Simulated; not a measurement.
# Na2ZrS3: a trial structure relaxed, part 4 of 4

Aim: relax a trial structure of Na2ZrS3 and see where it ends.

DFT PBE, scalar-relativistic, plane waves, PAW. Earlier steps stand in the parts before.

## (6) Relaxing again on a mesh for the new cell

The input, input.yaml:

```yaml
crystal:
  lattice:
    - [6.0710428173, 3.0e-09, 0.0]
    - [-3.0355214113, 5.2576773057, 0.0]
    - [0.0, 0.0, 3.9261045567]
  atoms:
    - { symbol: Na, position: [0.3333333333, 0.6666666667, 0.0] }
    - { symbol: Na, position: [0.6666666667, 0.3333333333, 0.0] }
    - { symbol: Zr, position: [0.0, 0.0, 0.0], spin: 1.72 }
    - { symbol: S, position: [0.5, 0.0, 0.5] }
    - { symbol: S, position: [0.5, 0.5, 0.5] }
    - { symbol: S, position: [0.0, 0.5, 0.5] }
basis:
  ecutwfc: 420
kpoints:
  mp_grid: { grid: [6, 6, 10] }
hamiltonian:
  xc: pbe
scf:
  occupations: { method: gaussian, width: 0.1 }
output:
  forces: true
  stress: true
  eigenvalues: true
  populations: true
  write_density: true
  write_potential: true
  elf: true
  volumetric_format: npy
magnetization:
  spin_polarized: true
relax:
  adjacent_minimum: "off"
  f_tol: 0.01
  max_steps: 80
  cell: { stress_tol: 0.05 }
```

The run is started by

```sh
$ dft run input.yaml --threads 1 --pin off --max-ram 2048MiB --backend cpu --events-out ev --progress --plain --runs-dir out
```

Output:

```text
Warning: RAYON_NUM_THREADS=1 ignored (pool sized by the plan → 1); use --threads N
Engine: dft, x86_64-unknown-linux-gnu
Pseudopotentials: kind: paw
Pseudopotential: Na, paw, valence charge 9, recommended cutoff 420 eV (normal), Na.paw
Pseudopotential: Zr, paw, valence charge 12, recommended cutoff 420 eV (normal), Zr.paw
Pseudopotential: S, paw, valence charge 6, recommended cutoff 420 eV (normal), S.paw
Functional definition: PBE
  parameter kappa = 0.804
  parameter beta = 0.06672455060314922
  exchange = pbe_x(kappa = kappa, mu = beta*pi^2/3)
  correlation = pbe_c(beta = beta)
Crystal: 6 atoms, lattice volume = 125.320 Å³
Basis set: ecut = 420 eV, 2443 PW (Γ), exchange–correlation on 90×90×54 points (8 copies of the dense FFT grid, shifted against one another)
Bands: 31, of which v1, the nominal top of the filled ones, is band 24 counted from 1 (23 counted from 0)
Symmetry: 24 space group operations
Space group: P6/mmm (ITA 191), of the structure as read, at distance tolerance 5.0e-5 Å
Magnetic group: BNS 191.233 (UNI 1463), of the structure as read, at distance tolerance 5.0e-5 Å
k-points: 42 of 360
Non-local potential: Na, projectors of the file, l = 0: 3, l = 1: 2, l = 2: 1
Non-local potential: Zr, projectors of the file, l = 0: 3, l = 1: 2, l = 2: 2, l = 3: 2
Non-local potential: S, projectors of the file, l = 0: 2, l = 1: 2, l = 2: 2
PAW form: soft (Blöchl's): semilocal exchange-correlation on the pseudo side does not see the compensation charge
PAW one-centre angular grid: Na, 110 points (default); XC on 64 Gauss nodes
PAW one-centre angular grid: Zr, 590 points (default); XC on 64 Gauss nodes
PAW one-centre angular grid: S, 110 points (default); XC on 64 Gauss nodes
Initial density: superposition of atomic densities (chi_scale 0.1, normalization cell, long waves kept (reshape's long-wave potential 0.01 eV rms))
Starting moments: Σ|m| = 1.72 μB on 1 of 6 sites
Initial wavefunctions: pseudopotential atomic-orbital guess
Functional: x = pbe(κ = 0.804, μ = 0.2195149727645171), c = pbe(β = 0.06672455060314922)
SCF iter   1: F=—  HF=-9862.639372 eV  |F-HF|=—  |Δ(HF+E_count)|=         —  Δρ=2.39e-2 (↑2.39e-2 ↓2.25e-2)  dr2=2.76e0  dr2_m=1.82e-2  M=1.956 μB ∫|m|=2.110 μB  β_m=0.30  ethr=3.10e-3  ⟨swp⟩=6.1  Hψ=10880  notcnv=0
Mixer restart at iter 1: flushing history
preconditioner: auto → Kerker (q_TF=auto, 2.325 Å⁻¹)  [metal: Δε(μ)=0.003 eV  Ē_g=6.341 eV  σ=0.100 eV  W_gap=0.02  n_scr=26 (ndim 8)  ℏωp=16.3 eV  f_vac=0.000  D(μ)=7.11/eV (n_scr^D=70)]
spin=Collinear: Kerker preconditioning applied to the charge; magnetization (m = ρ↑ − ρ↓) channel mixes plain (no charge-response kernel on spin).
SCF iter   2: F=—  HF=-9862.265759 eV  |F-HF|=—  |Δ(HF+E_count)|=   3.74e-1  Δρ=1.53e-2 (↑1.53e-2 ↓1.44e-2)  dr2=1.12e0  dr2_m=1.60e-2  M=2.010 μB ∫|m|=2.195 μB  β_m=0.53  ethr=3.10e-3  ⟨swp⟩=2.0  Hψ=3681  notcnv=0  defer=45
SCF iter   3: F=—  HF=-9861.950695 eV  |F-HF|=—  |Δ(HF+E_count)|=   3.15e-1  Δρ=4.68e-3 (↑4.68e-3 ↓4.57e-3)  dr2=2.38e-1  dr2_m=4.00e-3  M=2.043 μB ∫|m|=2.301 μB  β_m=0.77  ethr=2.33e-3  ⟨swp⟩=2.0  Hψ=4646  notcnv=0  defer=59
SCF iter   4: F=—  HF=-9861.875126 eV  |F-HF|=—  |Δ(HF+E_count)|=         —  Δρ=1.79e-3 (↑1.55e-3 ↓1.79e-3)  dr2=1.75e-2  dr2_m=1.52e-3  M=2.141 μB ∫|m|=2.463 μB  β_m=0.77  ethr=4.97e-4  ⟨swp⟩=2.0  Hψ=4351  notcnv=0  defer=57
Mixer restart at iter 4: flushing history
SCF iter   5: F=—  HF=-9861.875302 eV  |F-HF|=—  |Δ(HF+E_count)|=   1.75e-4  Δρ=1.34e-3 (↑1.34e-3 ↓9.01e-4)  dr2=7.71e-3  dr2_m=6.85e-4  M=2.171 μB ∫|m|=2.514 μB  β_m=0.88  ethr=3.64e-5  ⟨swp⟩=1.2  Hψ=2872  notcnv=0  defer=57
SCF iter   6: F=—  HF=-9861.876170 eV  |F-HF|=—  |Δ(HF+E_count)|=   8.68e-4  Δρ=4.87e-4 (↑4.87e-4 ↓4.65e-4)  dr2=2.05e-3  dr2_m=4.96e-5  M=2.173 μB ∫|m|=2.532 μB  β_m=0.94  ethr=1.61e-5  ⟨swp⟩=2.3  Hψ=3823  notcnv=0  defer=57
SCF iter   7: F=—  HF=-9861.875868 eV  |F-HF|=—  |Δ(HF+E_count)|=   3.01e-4  Δρ=4.24e-4 (↑4.24e-4 ↓1.64e-4)  dr2=9.12e-4  dr2_m=5.56e-5  M=2.172 μB ∫|m|=2.544 μB  β_m=0.97  ethr=4.26e-6  ⟨swp⟩=2.0  Hψ=3979  notcnv=0  defer=58
SCF iter   8: F=—  HF=-9861.875955 eV  |F-HF|=—  |Δ(HF+E_count)|=   8.64e-5  Δρ=9.47e-5 (↑9.47e-5 ↓5.58e-5)  dr2=5.62e-5  dr2_m=2.16e-6  M=2.174 μB ∫|m|=2.550 μB  β_m=0.99  ethr=1.90e-6  ⟨swp⟩=1.6  Hψ=2693  notcnv=0  defer=58
SCF iter   9: F=—  HF=-9861.875980 eV  |F-HF|=—  |Δ(HF+E_count)|=   2.53e-5  Δρ=4.74e-5 (↑4.74e-5 ↓2.31e-5)  dr2=5.46e-6  dr2_m=7.30e-7  M=2.175 μB ∫|m|=2.553 μB  β_m=0.95  ethr=1.17e-7  ⟨swp⟩=2.8  Hψ=4541  notcnv=0  defer=58
SCF iter  10: F=—  HF=-9861.875980 eV  |F-HF|=—  |Δ(HF+E_count)|=   1.95e-7  Δρ=1.99e-5 (↑1.99e-5 ↓4.89e-6)  dr2=1.33e-6  dr2_m=1.41e-7  M=2.175 μB ∫|m|=2.553 μB  β_m=0.97  ethr=1.14e-8  ⟨swp⟩=2.0  Hψ=4119  notcnv=0  defer=58
SCF iter  11: F=—  HF=-9861.875981 eV  |F-HF|=—  |Δ(HF+E_count)|=   1.39e-7  Δρ=2.53e-6 (↑1.91e-6 ↓2.53e-6)  dr2=2.72e-8  dr2_m=1.85e-9  M=2.174 μB ∫|m|=2.553 μB  β_m=0.99  ethr=2.76e-9  ⟨swp⟩=2.0  Hψ=3079  notcnv=0  defer=58
SCF iter  12: F=-9861.875981 eV  HF=-9861.875981 eV  |F-HF|=3.10e-9  |Δ(HF+E_count)|=   7.82e-9  Δρ=1.23e-6 (↑1.23e-6 ↓4.55e-7)  dr2=5.06e-9  dr2_m=6.61e-10  M=2.174 μB ∫|m|=2.553 μB  ethr=5.66e-11  ⟨swp⟩=8.1  Hψ=14400  notcnv=0
SCF 1 converged in 12 iterations: F = -9861.875981 eV  dr2 = 5.06e-9
relax step   1: F+E_penalty+E_count = -9861.87598054 eV  Δ(F+E_penalty+E_count) = +0.000e0 eV  max|allowed force component| = 2.352e-17 eV/Å  Δτ_max = 0.0000 Å  P = +0.008 GPa  Ω = 125.320 Å³  (12 SCF iters, dr2 threshold 1.00e-7 eV, accepted)
Initial density: handed on by an earlier stage of this run
Starting moments: Σ|m| = 1.72 μB on 1 of 6 sites; this step starts from the density that it was given
Initial wavefunctions: pseudopotential atomic-orbital guess (no wavefunctions were taken with the density)
iter 1 solved again at ethr=6.60e-9 eV; its pass at ethr=3.10e-3 eV (dr2=3.17e-6 eV) is discarded
SCF iter   1: F=—  HF=-9861.875981 eV  |F-HF|=—  |Δ(HF+E_count)|=         —  Δρ=8.12e-7 (↑8.12e-7 ↓5.69e-7)  dr2=1.30e-9  dr2_m=4.24e-10  M=2.174 μB ∫|m|=2.553 μB  β_m=0.65  ethr=6.60e-9  ⟨swp⟩=3.4  Hψ=19251  notcnv=0
preconditioner: auto → Kerker (q_TF=auto, 2.048 Å⁻¹)  [metal: Δε(μ)=0.012 eV  Ē_g=6.472 eV  σ=0.100 eV  W_gap=0.07  n_scr=20 (ndim 8)  ℏωp=16.3 eV  f_vac=0.000  D(μ)=4.85/eV (n_scr^D=44)]
spin=Collinear: Kerker preconditioning applied to the charge; magnetization (m = ρ↑ − ρ↓) channel mixes plain (no charge-response kernel on spin).
SCF iter   2: F=—  HF=-9861.875981 eV  |F-HF|=—  |Δ(HF+E_count)|=   2.92e-9  Δρ=5.04e-7 (↑5.04e-7 ↓3.63e-7)  dr2=5.32e-10  dr2_m=1.63e-10  M=2.174 μB ∫|m|=2.553 μB  β_m=0.65  ethr=2.70e-12  ⟨swp⟩=2.5  Hψ=4796  notcnv=0
SCF iter   3: F=—  HF=-9861.875981 eV  |F-HF|=—  |Δ(HF+E_count)|=  3.82e-10  Δρ=1.26e-7 (↑1.26e-7 ↓1.25e-7)  dr2=6.53e-11  dr2_m=5.96e-12  M=2.174 μB ∫|m|=2.553 μB  β_m=0.61  ethr=1.11e-12  ⟨swp⟩=2.0  Hψ=4109  notcnv=0
SCF iter   4: F=—  HF=-9861.875981 eV  |F-HF|=—  |Δ(HF+E_count)|=  2.55e-11  Δρ=5.80e-8 (↑5.40e-8 ↓5.80e-8)  dr2=1.39e-11  dr2_m=9.72e-13  M=2.174 μB ∫|m|=2.553 μB  β_m=0.80  ethr=1.00e-12  ⟨swp⟩=1.0  Hψ=2607  notcnv=0
SCF iter   5: F=—  HF=-9861.875981 eV  |F-HF|=—  |Δ(HF+E_count)|=  9.09e-12  Δρ=3.69e-8 (↑3.69e-8 ↓1.42e-8)  dr2=5.16e-12  dr2_m=3.55e-13  M=2.174 μB ∫|m|=2.553 μB  β_m=0.90  ethr=1.00e-12  ⟨swp⟩=1.0  Hψ=2604  notcnv=0
SCF iter   6: F=-9861.875981 eV  HF=-9861.875981 eV  |F-HF|=5.28e-11  |Δ(HF+E_count)|=  1.64e-11  Δρ=9.46e-8 (↑9.46e-8 ↓2.31e-8)  dr2=5.73e-11  dr2_m=1.80e-12  M=2.174 μB ∫|m|=2.553 μB  ethr=1.00e-12  ⟨swp⟩=3.1  Hψ=9508  notcnv=0
SCF 2 converged in 6 iterations: F = -9861.875981 eV  dr2 = 5.73e-11
relax step   2: F+E_penalty+E_count = -9861.87598054 eV  Δ(F+E_penalty+E_count) = -3.880e-9 eV  max|allowed force component| = 4.240e-18 eV/Å  Δτ_max = 0.0000 Å  P = +0.008 GPa  Ω = 125.320 Å³  stress off target by 1.18e-2 GPa  SCF on the basis re-selected at this cell (its energy is not comparable with the rows above)  (6 SCF iters)
basis re-selected at this cell: Δ(F+E_penalty+E_count) = -3.880e-9 eV, ΔP = +0.000 GPa vs the last step (what re-selecting the basis moved, of the pressure what is left beyond the Pulay correction that the steps carried, after the strain that the cell walked since its last selection, with what the two solves' SCF thresholds leave and, on support functions, any second-order correction that the steps lacked; it is no measure of the basis error at this ecutwfc). This SCF's stress stands 1.18e-2 GPa from its target on what of the cell is left free (relax.cell.stress_tol is 5.00e-2 GPa) and its largest allowed force component is 4.24e-18 eV/Å (relax.f_tol is 1.00e-2 eV/Å): within both
SCF converged after 6 iterations
Magnetization: 2.1743 μB (25.0872 up, 22.9128 down)
Absolute magnetization: 2.5515 μB (∫|ρ↑−ρ↓|, with the PAW one-centre terms)
Spin contamination: 0.1124 ħ² per cell (⟨S²⟩ above its minimum at these occupations)
Per-site moments (μB) at R_I (Å): [(0.009073911314826455, 1.0855129840208635), (0.009073911314826459, 1.0855129840208635), (1.5753647098774866, 1.4458612594861664), (0.006225917208494886, 1.0855129840208635), (0.006225917208495098, 1.0855129840208637), (0.006225917208495234, 1.0855129840208635)]
Free energy (F): -9861.875981 eV
Harris-Foulkes:  -9861.875981 eV  (|F-HF|=5.28e-11)
Internal energy: -9861.851740 eV  (E = F + TS)
E sigma→0 (E₀):  -9861.863860 eV
Entropy (-TS):   -0.024240 eV (-4.040 meV/atom)
Fermi energy:    7.008044 eV
--- Per-component energies (eV) ---
  E_band       = -534.565804
  E_kinetic    = 887.402339
  E_local      = -3650.193797  (includes V_loc(G=0)·N_el)
  E_nonlocal   = 400.864046
  E_hartree    = 1275.043371
  E_xc         = -527.226865
  E_vxc        = -548.470386  (∫ρ·V_xc dr)
  E_paw        = -5281.224334  (= ΣΔE_a)
  E_vpaw       = -174.254781  (= ΣTr[D̂ρ^β])
  E_aug_tail   = -0.000043  (compensation charges beyond the density's cutoff)
  E_ewald      = -2966.516457
  E_smearing   = -0.024240  (= −TS)
  E_closure    = 0.000000  (closes the sum)
  Σ components = -9861.875981   (vs F -9861.875981, Δ=0.00e0)
--- Forces (eV/Å), atoms counted from 1 ---
  atom   1  Na     0.00000000    -0.00000000     0.00000000
  atom   2  Na    -0.00000000     0.00000000     0.00000000
  atom   3  Zr    -0.00000000     0.00000000     0.00000000
  atom   4  S      0.00000000    -0.00000000     0.00000000
  atom   5  S     -0.00000000     0.00000000     0.00000000
  atom   6  S      0.00000000    -0.00000000     0.00000000
  max |Σ_I F_I| component: 4.63e-18 eV/Å
--- Stress (GPa, compression-positive) ---
        0.005746      -0.000000       0.000000
       -0.000000       0.005746       0.000000
        0.000000       0.000000       0.011754
  P = ⅓ Tr σ = 0.0077 GPa (0.077 kbar)
--- Band table (eV; the first three rows and the last of 84) ---
  k-point 0 ↑: bands = ["-44.1092", "-44.1063", "-43.7935", "-21.8389", "-21.8389", "-21.7826", "-16.0931", "-16.0931", "-16.0527", "-16.0527", "-16.0410", "-16.0279", "-6.5209", "-4.6237", "-4.6237", "1.5394", "2.9364", "2.9364", "4.4637", "5.0818", "5.6857", "5.6857", "6.2836", "6.7781", "6.7781", "7.0813", "7.4276", "7.4276", "7.6196", "7.6196", "12.2846"]
  k-point 1 ↑: bands = ["-44.1091", "-44.1062", "-43.7932", "-21.8384", "-21.8384", "-21.7882", "-16.0923", "-16.0923", "-16.0524", "-16.0524", "-16.0452", "-16.0304", "-6.4840", "-4.6099", "-4.6099", "1.5784", "2.9390", "2.9390", "4.0138", "5.2588", "5.4118", "5.4118", "6.6573", "6.9530", "6.9530", "7.0999", "7.3719", "7.3719", "7.6949", "7.6949", "12.5123"]
  k-point 2 ↑: bands = ["-44.1090", "-44.1061", "-43.7925", "-21.8371", "-21.8371", "-21.8029", "-16.0902", "-16.0902", "-16.0560", "-16.0517", "-16.0517", "-16.0370", "-6.3846", "-4.5730", "-4.5730", "1.6833", "2.9448", "2.9448", "3.2309", "4.8966", "4.8966", "5.7437", "7.1495", "7.2256", "7.2256", "7.2621", "7.2984", "7.2984", "7.8426", "7.8426", "11.5841"]
  k-point 41 ↓: bands = ["-44.1023", "-44.1023", "-42.9265", "-20.8264", "-20.8024", "-20.8024", "-16.0825", "-16.0665", "-16.0665", "-16.0611", "-16.0611", "-16.0404", "-5.4115", "-5.4115", "-4.5279", "3.0866", "3.0866", "3.7254", "3.7885", "3.7885", "4.0093", "5.5837", "5.5837", "6.6853", "8.0952", "8.0952", "8.1250", "8.2489", "8.2489", "10.3133", "11.9554"]
--- Relaxed structure (1 steps of the walk, 1 accepted, 1 SCFs on fresh bases) ---
  F+E_penalty+E_count = -9861.87598054 eV   max|allowed force component| = 4.240e-18 eV/Å   (the final SCF, on the basis selected at the relaxed cell)
  cell:  # Å, volume = 125.3196 Å³
    - [6.071042817274107, 3.029977945911341e-9, 0.0]
    - [-3.0355214112610915, 5.257677305707435, 0.0]
    - [0.0, 0.0, 3.9261045567]
  atoms:
    - { symbol: Na, position: [0.33333333333333326, 0.6666666666666666, 0.0] }
    - { symbol: Na, position: [0.6666666666666667, 0.3333333333333333, 0.0] }
    - { symbol: Zr, position: [0.0, 0.0, 0.0] }
    - { symbol: S, position: [0.5000000000000001, 0.0, 0.49999999999999994] }
    - { symbol: S, position: [0.5, 0.5, 0.49999999999999994] }
    - { symbol: S, position: [0.0, 0.49999999999999994, 0.49999999999999994] }
--- Löwdin populations: 6 sites ---
  site symbol       q [e]    m [muB]
     0     Na      8.3916     0.0106
     1     Na      8.3916     0.0106
     2     Zr     11.2818     2.0990
     3      S      6.5673     0.0004
     4      S      6.5673     0.0004
     5      S      6.5673     0.0004
  spilling = 0.004858 (of n_electrons = 48.000000)
```

It took 22 s on 1 thread of Intel Xeon 6975P-C (Granite Rapids), shared host; peak memory 0.64 GiB.

Relaxation path:

```csv
step,energy from step 1 (eV/cell),largest force component (eV/Å),pressure (GPa),volume (Å³)
1,0.0000,0.0000,0.01,125.32
2,0.0000,0.0000,0.01,125.32
```

Step 1 is the start. Step 2 repeats the geometry before it on a plane-wave basis chosen anew for that cell, so its energy need not be comparable with the rows above.

|  | before | after | change |
| --- | --- | --- | --- |
| a (Å) | 6.071 | 6.071 | 0.0 % |
| b (Å) | 6.071 | 6.071 | 0.0 % |
| c (Å) | 3.926 | 3.926 | 0.0 % |
| volume (Å³/atom) | 20.89 | 20.89 | 0.0 % |
| shortest distance (Å) | 2.632 | 2.632 | 0.0 % |
| space group (0.01 Å) | P6/mmm | P6/mmm | same |

Forces and stress were held to the start's 24 operations: a distortion of lower symmetry was not tested.

Per atom:

```
atom  moment in the atom's sphere (μB)  Löwdin electrons
 Na1                              0.01              8.39
 Na2                              0.01              8.39
 Zr3                              1.58             11.28
  S4                              0.01              6.57
  S5                              0.01              6.57
  S6                              0.01              6.57
```

The Löwdin counts miss 0.23 of the 48 electrons, which the atomic orbitals do not span, so they are no charges.

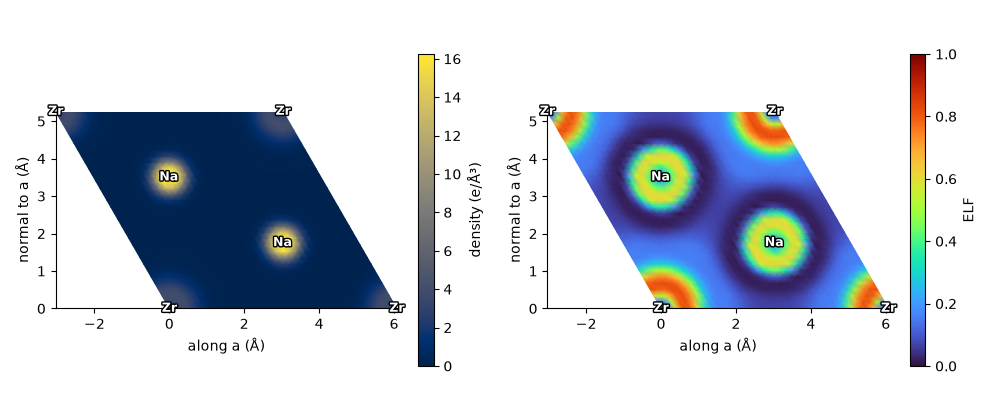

Density (left) and ELF (right) in a lattice plane of the grid's cell (edges 6.07 and 6.07 Å, at 0.000 of the third edge), which holds Na and Zr. Only atoms in the plane are labelled; the density scale stops at 16.25 e/Å³. Both are smooth fields of the valence electrons: close to the nuclei they are not physical.

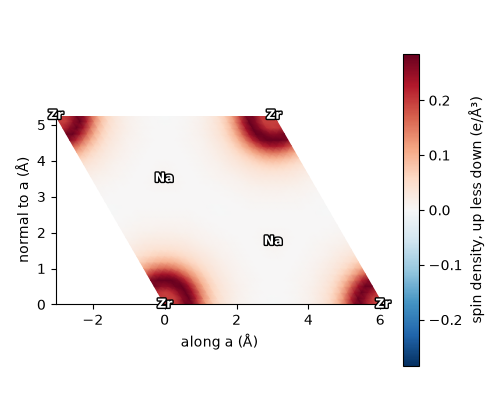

Spin density in a lattice plane of the grid's cell (edges 6.07 and 6.07 Å, at 0.000 of the third edge), which holds Na and Zr.

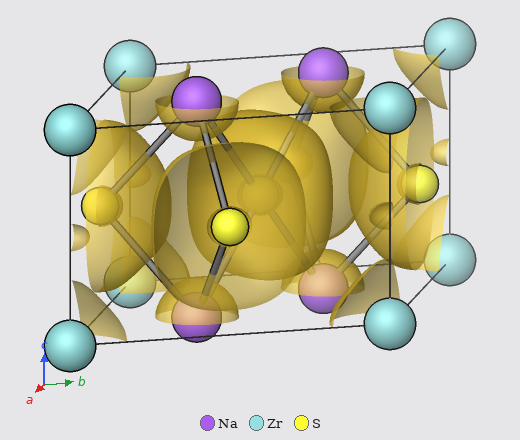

Surface of ELF = 0.43, drawn in one cell.

The highest ELF values outside the cores: 0.90 beside S, off the lines to its neighbours, 0.8 Å from S; 0.49 between the atoms, 2.0 Å from Zr.

## (7) Summary of results

This closing draws on all 4 parts. Changes of volume or cell count from the first structure of part 1.

| quantity | value |
| --- | --- |
| symmetry at the end (tolerance 0.05 Å) | space group P6/mmm (No. 191) |
| conventional cell | a = 6.071 Å, b = 6.071 Å, c = 3.926 Å, α = 90.00°, β = 90.00°, γ = 120.00° |
| volume | 20.89 Å³/atom |
| energy over the elements | +0.16 eV/atom |
| gap on the mesh | none (metal) |
| total moment | 2.17 μB/cell |

In words: The space group P6/mmm (No. 191) is kept, and the volume per atom shrinks by 4.0 % from the first guess. The formation energy is positive, so the separate elements lie lower. No finished test with a distortion of lower symmetry is shown, so the end may be a saddle point. Other magnetic orders were not searched.
